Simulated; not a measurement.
# Geometry relaxation of InAs

System: InAs (F-43m, 2 atoms in the cell).
Method: DFT, r2SCAN, PAW with the program's default frozen-core files, scalar-relativistic, no spin polarisation.

The structure was built on a prototype by a generator; it need not be a known phase. It belongs to a series of runs on one base structure; here: bulk cell relaxed. Figures and captions count atoms from 1; the log counts them from 0 in places.

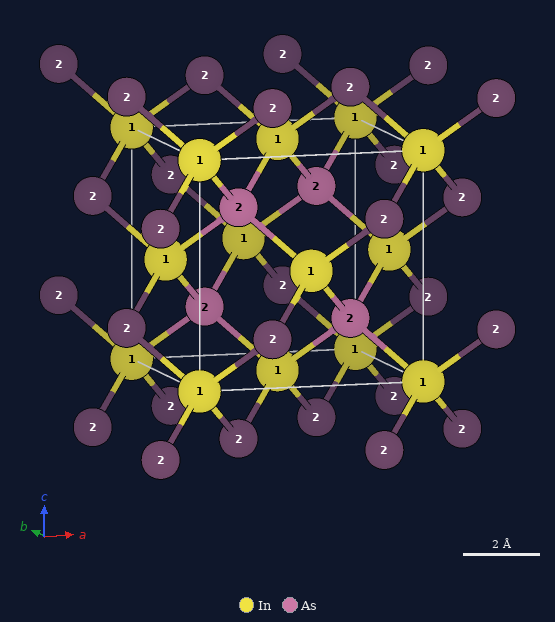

**Figure 1.** The starting structure (ball-and-stick view of the cell 4 times as large as that of the calculation, set on its symmetry axes, seen slightly off an axis; neighbours outside the cell are drawn fainter; atoms are numbered from 1 in the order of the input). Near neighbours in the crystal (not all of them lie inside the picture): In has 4 As at 2.69 Å; As has 4 In at 2.69 Å.

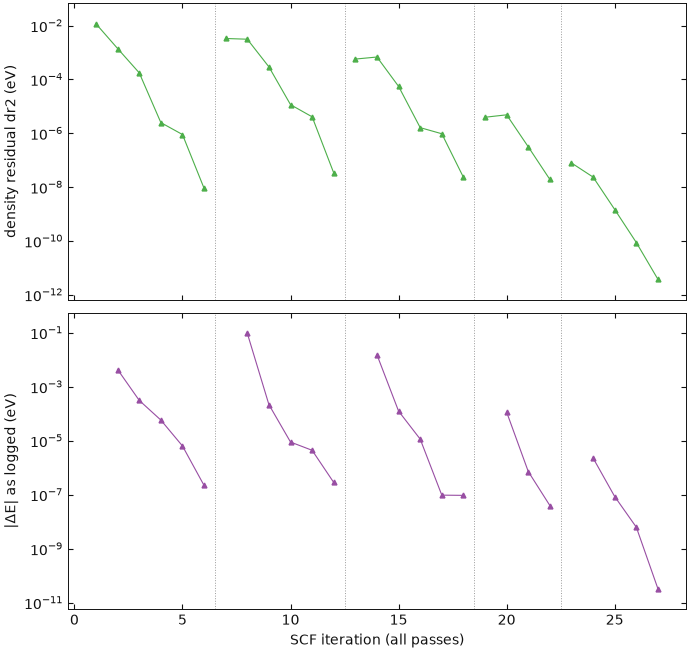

**Figure 2.** Convergence of the self-consistent field: density residual dr2 and size of the energy change against the SCF iteration. The dotted lines part the SCF passes of the relaxation: geometry steps, rejected trials and re-solves on a re-selected basis. The 5 passes take 4 to 6 iterations each, 27 in all.

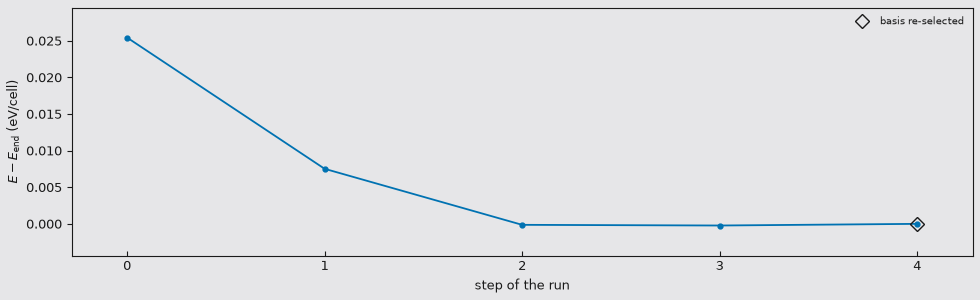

**Figure 3.** Progress of the relaxation, step by step (the first geometry is step 0 here and step 1 in the log).

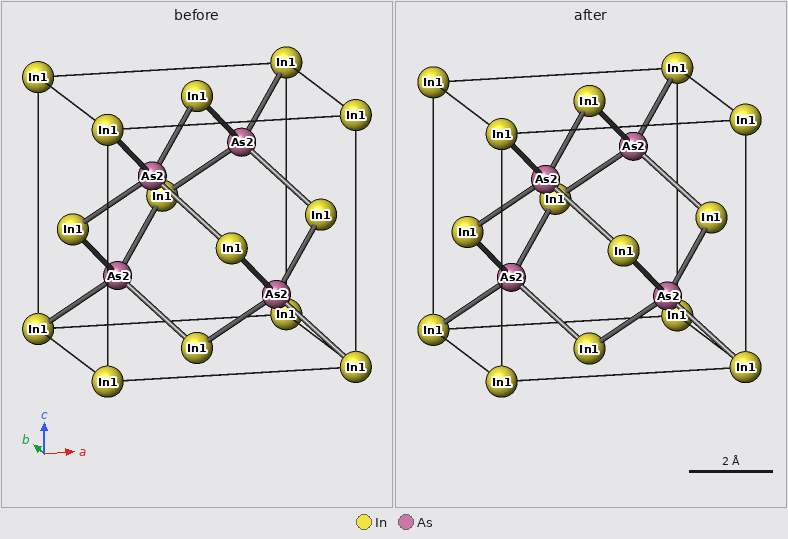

**Figure 4.** Before (left) and after (right) the relaxation, at one scale (ball-and-stick view of the cell 4 times as large as that of the calculation, set on its symmetry axes, seen slightly off an axis). No atom moves by more than 0.005 Å relative to the cell. Cell: a = b = c 6.214 → 6.109 Å (−1.7 %). Volume −5.0 %. Among the contacts that change: In1–As2 2.691 → 2.645 Å. The space group stays F-43m (No. 216). Over 3 geometry steps the energy falls by 25.7 meV per cell of the calculation. All forces vanish by symmetry, so only the cell relaxes. Pressure: −2.60 GPa at the start and −0.01 GPa at the end. A last SCF at the same geometry on a re-selected plane-wave basis shifts the energy by +0.2 meV per cell of the calculation. (Atoms are counted from 1 in the order of the input.)

The input and output of the run follow.

### Input file
```yaml
crystal:
  lattice:
    - [0.0, 3.107232506, 3.107232506]
    - [3.107232506, 0.0, 3.107232506]
    - [3.107232506, 3.107232506, 0.0]
  atoms:
    - { symbol: In, position: [0.0, 0.0, 0.0] }
    - { symbol: As, position: [0.25, 0.25, 0.25] }
kpoints:
  mp_grid: { grid: [9, 9, 9] }
scf:
  occupations: { method: fermi_dirac, width: 0.02 }
hamiltonian:
  xc: r2scan
  pseudopotentials: { kind: paw }
output:
  forces: true
  stress: true
relax:
  f_tol: 0.005
  max_steps: 40
  cell: {}
```

Launched with:
```bash
dft run input.yaml --threads 2 --pin off --max-ram 4096MiB --backend cpu --events-out ev --progress --plain --runs-dir out
```

### What the program printed
```
Engine: dft, x86_64-unknown-linux-gnu
Pseudopotentials: kind: paw
Pseudopotential: In, paw, valence charge 13, recommended cutoff 500 eV (meta_gga), In.paw
Pseudopotential: As, paw, valence charge 15, recommended cutoff 500 eV (meta_gga), As.paw
Functional definition: r2SCAN
  parameter k0 = 0.174
  parameter k1 = 0.065
  parameter a1 = 4.9479
  exchange = r2scan_x(k0 = k0, k1 = k1, a1 = a1)
  correlation = r2scan_c
Crystal: 2 atoms, lattice volume = 60.000 Å³
Basis set: ecut = 500 eV, 1471 PW (Γ), exchange–correlation on 144×144×144 points (64 copies of the dense FFT grid, shifted against one another)
Bands: 18, of which v1, the nominal top of the filled ones, is band 14 counted from 1 (13 counted from 0)
Symmetry: 24 space group operations
Space group: F-43m (ITA 216), of the structure as read, at distance tolerance 3.9e-5 Å
k-points: 35 of 729 (time reversal used)
Non-local potential: In, projectors of the file, l = 0: 2, l = 1: 2, l = 2: 2, l = 3: 2
Non-local potential: As, projectors of the file, l = 0: 2, l = 1: 2, l = 2: 3, l = 3: 1
PAW form: soft (Blöchl's): semilocal exchange-correlation on the pseudo side does not see the compensation charge
PAW frozen core: In, regenerated for the run's functional (the file was generated under x = pbe(κ = 0.804, μ = 0.2195149727645171), c = pbe(β = 0.06672455060314922))
PAW frozen core: As, regenerated for the run's functional (the file was generated under x = pbe(κ = 0.804, μ = 0.2195149727645171), c = pbe(β = 0.06672455060314922))
PAW one-centre angular grid: In, 590 points (default); XC on 289 of its mesh's 2783 points in the sphere
PAW one-centre angular grid: As, 590 points (default); XC on 160 Gauss nodes
Initial density: superposition of atomic densities (neutral atoms: chi_scale 0, normalization atom), corrected by the library's trained network
Initial wavefunctions: pseudopotential atomic-orbital guess
Functional: x = r2scan, c = r2scan; τ floored in thin density (d = 2e-4 eV/Å³)
SCF iter   1: F=—  HF=-10477.147930 eV  |F-HF|=—  |Δ(HF+E_count)|=         —  Δρ=5.81e-3  dr2=1.16e-2  dr2_τ=6.21e-3  ethr=1.77e-3  ⟨swp⟩=6.1  Hψ=3178  notcnv=0
preconditioner: auto → none  [insulator: Δε(μ)=1.029 eV  Ē_g=15.168 eV  σ=0.020 eV  W_gap=0.67  n_scr=14 (ndim 8)  ℏωp=20.3 eV  f_vac=0.130  D(μ)=0.09/eV (n_scr^D=0)  ε∞_Penn≈2.8]
SCF iter   2: F=—  HF=-10477.152233 eV  |F-HF|=—  |Δ(HF+E_count)|=   4.30e-3  Δρ=1.71e-3  dr2=1.40e-3  dr2_τ=7.11e-5  ethr=4.16e-5  ⟨swp⟩=3.0  Hψ=1635  notcnv=0
SCF iter   3: F=—  HF=-10477.152543 eV  |F-HF|=—  |Δ(HF+E_count)|=   3.10e-4  Δρ=6.85e-4  dr2=1.75e-4  dr2_τ=3.34e-6  ethr=5.01e-6  ⟨swp⟩=2.1  Hψ=735  notcnv=0
SCF iter   4: F=—  HF=-10477.152601 eV  |F-HF|=—  |Δ(HF+E_count)|=   5.79e-5  Δρ=7.37e-5  dr2=2.48e-6  dr2_τ=5.74e-8  ethr=6.25e-7  ⟨swp⟩=3.0  Hψ=1121  notcnv=0
SCF iter   5: F=—  HF=-10477.152608 eV  |F-HF|=—  |Δ(HF+E_count)|=   6.36e-6  Δρ=2.94e-5  dr2=8.93e-7  dr2_τ=1.19e-8  ethr=8.85e-9  ⟨swp⟩=2.0  Hψ=1121  notcnv=0
SCF iter   6: F=-10477.152607 eV  HF=-10477.152607 eV  |F-HF|=2.87e-9  |Δ(HF+E_count)|=   2.19e-7  Δρ=3.73e-6  dr2=8.97e-9  dr2_τ=3.30e-10  ethr=3.57e-10  ⟨swp⟩=3.0  Hψ=2522  notcnv=0
SCF 1 converged in 6 iterations: F = -10477.152607 eV  dr2 = 8.97e-9
  greatest PAW one-centre occupation: 0.999 electrons in one spin orbital (limit 2), on the As atom at site 1 (counted from 0), in its partial waves of l = 2
relax step   1: F+E_penalty+E_count = -10477.15260748 eV  Δ(F+E_penalty+E_count) = +0.000e0 eV  max|allowed force component| = 1.174e-16 eV/Å  Δτ_max = 0.0000 Å  P = -2.597 GPa  Ω = 60.000 Å³  (6 SCF iters, dr2 threshold 1.00e-7 eV, accepted)
Crystal: 2 atoms, lattice volume = 55.452 Å³
Basis set: ecut = 500 eV, 1411 PW (Γ), exchange–correlation on 144×144×144 points (64 copies of the dense FFT grid, shifted against one another)
Initial density: handed on by an earlier stage of this run
Initial wavefunctions: those handed on with the density
iter 1 solved again at ethr=1.24e-5 eV; its pass at ethr=3.10e-3 eV (dr2=3.47e-3 eV) is discarded
SCF iter   1: F=—  HF=-10477.075871 eV  |F-HF|=—  |Δ(HF+E_count)|=         —  Δρ=1.88e-3  dr2=3.31e-3  dr2_τ=3.20e-2  ethr=1.24e-5  ⟨swp⟩=2.0  Hψ=3886  notcnv=0
automatic band count: iteration 1 solves 17 bands in place of 18: the levels show a gap, and the empty bands left out lie too high to hold charge; the band table lists the bands solved (type scf.n_extra_bands for more)
preconditioner: auto → none  [insulator: Δε(μ)=0.087 eV  Ē_g=14.796 eV  σ=0.020 eV  W_gap=0.77  n_scr=14 (ndim 8)  ℏωp=21.2 eV  f_vac=0.078  D(μ)=0.04/eV (n_scr^D=0)  ε∞_Penn≈3.0]
SCF iter   2: F=—  HF=-10477.170749 eV  |F-HF|=—  |Δ(HF+E_count)|=   9.49e-2  Δρ=1.89e-3  dr2=3.11e-3  dr2_τ=1.57e-5  ethr=1.18e-5  ⟨swp⟩=3.0  Hψ=1187  notcnv=0
SCF iter   3: F=—  HF=-10477.170532 eV  |F-HF|=—  |Δ(HF+E_count)|=   2.16e-4  Δρ=7.99e-4  dr2=2.92e-4  dr2_τ=1.42e-5  ethr=1.11e-5  ⟨swp⟩=2.0  Hψ=837  notcnv=0
SCF iter   4: F=—  HF=-10477.170524 eV  |F-HF|=—  |Δ(HF+E_count)|=   8.89e-6  Δρ=1.98e-4  dr2=1.15e-5  dr2_τ=1.20e-6  ethr=1.04e-6  ⟨swp⟩=2.0  Hψ=1165  notcnv=0
SCF iter   5: F=—  HF=-10477.170528 eV  |F-HF|=—  |Δ(HF+E_count)|=   4.39e-6  Δρ=8.31e-5  dr2=4.06e-6  dr2_τ=7.26e-8  ethr=4.10e-8  ⟨swp⟩=2.0  Hψ=1056  notcnv=0
SCF iter   6: F=-10477.170528 eV  HF=-10477.170528 eV  |F-HF|=6.60e-10  |Δ(HF+E_count)|=   2.82e-7  Δρ=9.24e-6  dr2=3.32e-8  dr2_τ=1.12e-9  ethr=7.14e-10  ⟨swp⟩=3.7  Hψ=2478  notcnv=0
SCF 2 converged in 6 iterations: F = -10477.170528 eV  dr2 = 3.32e-8
relax step   2: F+E_penalty+E_count = -10477.17052767 eV  Δ(F+E_penalty+E_count) = -1.792e-2 eV  max|allowed force component| = 4.778e-17 eV/Å  Δτ_max = 0.0000 Å  P = +1.684 GPa  Ω = 55.452 Å³  energy of the carried Pulay correction = +4.064e-4 eV  (6 SCF iters, dr2 threshold 2.00e-7 eV, accepted)
Crystal: 2 atoms, lattice volume = 57.156 Å³
Basis set: ecut = 500 eV, 1459 PW (Γ), exchange–correlation on 144×144×144 points (64 copies of the dense FFT grid, shifted against one another)
iter 1 solved again at ethr=2.13e-6 eV; its pass at ethr=3.10e-3 eV (dr2=5.97e-4 eV) is discarded
SCF iter   1: F=—  HF=-10477.163207 eV  |F-HF|=—  |Δ(HF+E_count)|=         —  Δρ=7.66e-4  dr2=5.69e-4  dr2_τ=5.04e-3  ethr=2.13e-6  ⟨swp⟩=2.2  Hψ=3854  notcnv=0
automatic band count: iteration 1 solves 17 bands in place of 18: the levels show a gap, and the empty bands left out lie too high to hold charge; the band table lists the bands solved (type scf.n_extra_bands for more)
preconditioner: auto → none  [insulator: Δε(μ)=0.116 eV  Ē_g=14.635 eV  σ=0.020 eV  W_gap=0.88  n_scr=14 (ndim 8)  ℏωp=20.8 eV  f_vac=0.111  D(μ)=0.02/eV (n_scr^D=0)  ε∞_Penn≈3.0]
SCF iter   2: F=—  HF=-10477.178293 eV  |F-HF|=—  |Δ(HF+E_count)|=   1.51e-2  Δρ=8.39e-4  dr2=6.78e-4  dr2_τ=4.13e-6  ethr=2.03e-6  ⟨swp⟩=3.0  Hψ=1182  notcnv=0
SCF iter   3: F=—  HF=-10477.178169 eV  |F-HF|=—  |Δ(HF+E_count)|=   1.24e-4  Δρ=3.62e-4  dr2=5.50e-5  dr2_τ=1.26e-6  ethr=2.03e-6  ⟨swp⟩=2.0  Hψ=731  notcnv=0
SCF iter   4: F=—  HF=-10477.178181 eV  |F-HF|=—  |Δ(HF+E_count)|=   1.14e-5  Δρ=7.84e-5  dr2=1.61e-6  dr2_τ=2.18e-7  ethr=1.96e-7  ⟨swp⟩=2.0  Hψ=1086  notcnv=0
SCF iter   5: F=—  HF=-10477.178181 eV  |F-HF|=—  |Δ(HF+E_count)|=   9.59e-8  Δρ=3.88e-5  dr2=9.54e-7  dr2_τ=1.78e-8  ethr=5.77e-9  ⟨swp⟩=2.0  Hψ=1086  notcnv=0
SCF iter   6: F=-10477.178181 eV  HF=-10477.178181 eV  |F-HF|=1.39e-8  |Δ(HF+E_count)|=   9.41e-8  Δρ=5.30e-6  dr2=2.30e-8  dr2_τ=2.22e-10  ethr=7.14e-10  ⟨swp⟩=3.1  Hψ=2236  notcnv=0
SCF 3 converged in 6 iterations: F = -10477.178181 eV  dr2 = 2.30e-8
relax step   3: F+E_penalty+E_count = -10477.17818073 eV  Δ(F+E_penalty+E_count) = -7.653e-3 eV  max|allowed force component| = 4.308e-17 eV/Å  Δτ_max = 0.0000 Å  P = -0.157 GPa  Ω = 57.156 Å³  energy of the carried Pulay correction = +2.504e-4 eV  (6 SCF iters, dr2 threshold 2.00e-7 eV, accepted)
Crystal: 2 atoms, lattice volume = 57.006 Å³
iter 1 solved again at ethr=2.12e-8 eV; its pass at ethr=3.10e-3 eV (dr2=5.95e-6 eV) is discarded
SCF iter   1: F=—  HF=-10477.178160 eV  |F-HF|=—  |Δ(HF+E_count)|=         —  Δρ=6.38e-5  dr2=3.92e-6  dr2_τ=3.71e-5  ethr=2.12e-8  ⟨swp⟩=3.0  Hψ=3652  notcnv=0
automatic band count: iteration 1 solves 17 bands in place of 18: the levels show a gap, and the empty bands left out lie too high to hold charge; the band table lists the bands solved (type scf.n_extra_bands for more)
preconditioner: auto → none  [insulator: Δε(μ)=0.077 eV  Ē_g=14.655 eV  σ=0.020 eV  W_gap=0.71  n_scr=14 (ndim 8)  ℏωp=20.9 eV  f_vac=0.104  D(μ)=0.05/eV (n_scr^D=0)  ε∞_Penn≈3.0]
SCF iter   2: F=—  HF=-10477.178273 eV  |F-HF|=—  |Δ(HF+E_count)|=   1.14e-4  Δρ=7.19e-5  dr2=4.82e-6  dr2_τ=2.45e-8  ethr=1.40e-8  ⟨swp⟩=2.8  Hψ=960  notcnv=0
SCF iter   3: F=—  HF=-10477.178273 eV  |F-HF|=—  |Δ(HF+E_count)|=   7.19e-7  Δρ=2.83e-5  dr2=3.12e-7  dr2_τ=1.60e-8  ethr=1.40e-8  ⟨swp⟩=2.0  Hψ=733  notcnv=0
SCF iter   4: F=-10477.178273 eV  HF=-10477.178273 eV  |F-HF|=1.86e-9  |Δ(HF+E_count)|=   3.95e-8  Δρ=7.50e-6  dr2=1.91e-8  dr2_τ=1.32e-9  ethr=2.21e-10  ⟨swp⟩=3.0  Hψ=2443  notcnv=0
SCF 4 converged in 4 iterations: F = -10477.178273 eV  dr2 = 1.91e-8
relax step   4: F+E_penalty+E_count = -10477.17827264 eV  Δ(F+E_penalty+E_count) = -9.191e-5 eV  max|allowed force component| = 5.089e-17 eV/Å  Δτ_max = 0.0000 Å  P = -0.010 GPa  Ω = 57.006 Å³  energy of the carried Pulay correction = +2.640e-4 eV  (4 SCF iters, dr2 threshold 6.20e-8 eV, accepted)
Basis set: ecut = 500 eV, 1459 PW (Γ), exchange–correlation on 128×128×128 points (64 copies of the dense FFT grid, shifted against one another)
Initial wavefunctions: pseudopotential atomic-orbital guess (no wavefunctions were taken with the density)
iter 1 solved again at ethr=1.26e-7 eV; its pass at ethr=3.10e-3 eV (dr2=3.53e-5 eV) is discarded
SCF iter   1: F=—  HF=-10477.178049 eV  |F-HF|=—  |Δ(HF+E_count)|=         —  Δρ=3.00e-5  dr2=7.84e-8  dr2_τ=3.70e-7  ethr=1.26e-7  ⟨swp⟩=3.2  Hψ=4704  notcnv=0
preconditioner: auto → none  [insulator: Δε(μ)=0.081 eV  Ē_g=15.332 eV  σ=0.020 eV  W_gap=0.74  n_scr=14 (ndim 8)  ℏωp=20.9 eV  f_vac=0.105  D(μ)=0.05/eV (n_scr^D=0)  ε∞_Penn≈2.9]
SCF iter   2: F=—  HF=-10477.178047 eV  |F-HF|=—  |Δ(HF+E_count)|=   2.27e-6  Δρ=1.52e-5  dr2=2.34e-8  dr2_τ=8.35e-9  ethr=2.80e-10  ⟨swp⟩=2.0  Hψ=1121  notcnv=0
SCF iter   3: F=—  HF=-10477.178047 eV  |F-HF|=—  |Δ(HF+E_count)|=   8.50e-8  Δρ=3.62e-6  dr2=1.46e-9  dr2_τ=5.06e-10  ethr=8.35e-11  ⟨swp⟩=2.0  Hψ=780  notcnv=0
SCF iter   4: F=—  HF=-10477.178047 eV  |F-HF|=—  |Δ(HF+E_count)|=   6.23e-9  Δρ=3.90e-7  dr2=8.65e-11  dr2_τ=6.65e-12  ethr=5.20e-12  ⟨swp⟩=2.0  Hψ=1121  notcnv=0
SCF iter   5: F=-10477.178047 eV  HF=-10477.178047 eV  |F-HF|=2.18e-11  |Δ(HF+E_count)|=  3.27e-11  Δρ=1.53e-7  dr2=3.72e-12  dr2_τ=9.46e-13  ethr=1.00e-12  ⟨swp⟩=6.0  Hψ=2821  notcnv=0
SCF 5 converged in 5 iterations: F = -10477.178047 eV  dr2 = 3.72e-12
relax step   5: F+E_penalty+E_count = -10477.17804700 eV  Δ(F+E_penalty+E_count) = +2.256e-4 eV  max|allowed force component| = 2.371e-17 eV/Å  Δτ_max = 0.0000 Å  P = -0.014 GPa  Ω = 57.006 Å³  stress off target by 1.37e-2 GPa  SCF on the basis re-selected at this cell (its energy is not comparable with the rows above)  (5 SCF iters)
basis re-selected at this cell: Δ(F+E_penalty+E_count) = +2.256e-4 eV, ΔP = -0.004 GPa vs the last step (what re-selecting the basis moved, of the pressure what is left beyond the Pulay correction that the steps carried, after the strain that the cell walked since its last selection, with what the two solves' SCF thresholds leave and, on support functions, any second-order correction that the steps lacked; it is no measure of the basis error at this ecutwfc). The dense FFT grid was sized anew with the basis: this SCF ran on 32×32×32 points, the steps before it on 36×36×36, so part of this shift can come from that change (see relax.cell in the input reference). This SCF's stress stands 1.37e-2 GPa from its target on what of the cell is left free (relax.cell.stress_tol is 5.00e-2 GPa) and its largest allowed force component is 2.37e-17 eV/Å (relax.f_tol is 5.00e-3 eV/Å): within both
SCF converged after 5 iterations
Free energy (F): -10477.178047 eV
Harris-Foulkes:  -10477.178047 eV  (|F-HF|=2.18e-11)
Internal energy: -10477.177980 eV  (E = F + TS)
E sigma→0 (E₀):  -10477.178013 eV
Entropy (-TS):   -0.000067 eV (-0.034 meV/atom)
Fermi energy:    7.260853 eV
--- Per-component energies (eV) ---
  E_band       = -340.223087
  E_kinetic    = 345.959957
  E_local      = -3319.550520  (includes V_loc(G=0)·N_el)
  E_nonlocal   = -302.031854
  E_hartree    = 1604.155751
  E_xc         = -274.692790
  E_vxc        = -190.428344  (∫ρ·V_xc dr)
  E_paw        = -6033.070567  (= ΣΔE_a)
  E_vpaw       = -94.240683  (= ΣTr[D̂ρ^β])
  E_aug_tail   = 0.000001  (compensation charges beyond the density's cutoff)
  E_vtau       = 11.756889  (kinetic-family band-sum trace: ∫τ·v_τ [+ j·A + Jᵃ·Aᵃ] dr)
  E_ewald      = -2497.456095
  E_core_change = -0.491862  (= ΣΔE_core)
  E_smearing   = -0.000067  (= −TS)
  E_closure    = -0.000000  (closes the sum)
  Σ components = -10477.178047   (vs F -10477.178047, Δ=0.00e0)
--- Forces (eV/Å), atoms counted from 1 ---
  atom   1  In     0.00000000    -0.00000000    -0.00000000
  atom   2  As    -0.00000000     0.00000000     0.00000000
  max |Σ_I F_I| component: 4.51e-17 eV/Å
--- Stress (GPa, compression-positive) ---
       -0.013691       0.000000       0.000000
        0.000000      -0.013691       0.000000
        0.000000       0.000000      -0.013691
  P = ⅓ Tr σ = -0.0137 GPa (-0.137 kbar)
--- Relaxed structure (4 steps of the walk, 4 accepted, 1 SCFs on fresh bases) ---
  F+E_penalty+E_count = -10477.17804700 eV   max|allowed force component| = 2.371e-17 eV/Å   (the final SCF, on the basis selected at the relaxed cell)
  cell:  # Å, volume = 57.0062 Å³
    - [4.33106622796125e-34, 3.0546677714716104, 3.0546677714716104]
    - [3.0546677714716104, 6.955182824902479e-33, 3.0546677714716104]
    - [3.0546677714716104, 3.0546677714716104, 6.33099975087277e-33]
  atoms:
    - { symbol: In, position: [-1.503067474391003e-33, 1.5676322284455994e-33, 1.4901545235800838e-33] }
    - { symbol: As, position: [0.25, 0.25, 0.25] }
```

### Trajectory as extended XYZ (Å, eV, eV/Å), 5 frames, from step=1 to step=5
```
2
Lattice="0.0000 3.1072 3.1072 3.1072 0.0000 3.1072 3.1072 3.1072 0.0000" Properties=species:S:1:pos:R:3:forces:R:3 step=1 energy=-10477.15261 pressure_GPa=-2.60
In    0.0000    0.0000    0.0000    0.0000   0.0000   0.0000
As    1.5536    1.5536    1.5536    0.0000   0.0000   0.0000
2
Lattice="0.0000 3.0266 3.0266 3.0266 0.0000 3.0266 3.0266 3.0266 0.0000" Properties=species:S:1:pos:R:3:forces:R:3 step=2 energy=-10477.17053 pressure_GPa=1.68
In    0.0000    0.0000    0.0000    0.0000   0.0000   0.0000
As    1.5133    1.5133    1.5133    0.0000   0.0000   0.0000
2
Lattice="0.0000 3.0573 3.0573 3.0573 0.0000 3.0573 3.0573 3.0573 0.0000" Properties=species:S:1:pos:R:3:forces:R:3 step=3 energy=-10477.17818 pressure_GPa=-0.16
In    0.0000    0.0000    0.0000    0.0000   0.0000   0.0000
As    1.5287    1.5287    1.5287    0.0000   0.0000   0.0000
2
Lattice="0.0000 3.0547 3.0547 3.0547 0.0000 3.0547 3.0547 3.0547 0.0000" Properties=species:S:1:pos:R:3:forces:R:3 step=4 energy=-10477.17827 pressure_GPa=-0.01
In    0.0000    0.0000    0.0000    0.0000   0.0000   0.0000
As    1.5273    1.5273    1.5273    0.0000   0.0000   0.0000
2
Lattice="0.0000 3.0547 3.0547 3.0547 0.0000 3.0547 3.0547 3.0547 0.0000" Properties=species:S:1:pos:R:3:forces:R:3 step=5 energy=-10477.17805 pressure_GPa=-0.01
In    0.0000    0.0000    0.0000    0.0000   0.0000   0.0000
As    1.5273    1.5273    1.5273    0.0000   0.0000   0.0000
```

### Key numbers

```tsv
quantity	value
outcome	converged
space group (tolerance 0.01 Å)	F-43m (216)
electrons treated	28
free energy	−10477.1780 eV
Fermi energy	7.261 eV
pressure	−0.01 GPa
final volume	57.01 Å³
largest force (length of the vector) at the end	under 0.001 eV/Å
final cell	a = 4.320 Å, b = 4.320 Å, c = 4.320 Å, α = 60.00°, β = 60.00°, γ = 60.00°
hardware	2 threads of Intel Xeon (Granite Rapids), 64 GiB of memory available, shared host
wall time	14 s (CPU time 26 s)
peak memory	0.62 GiB
```
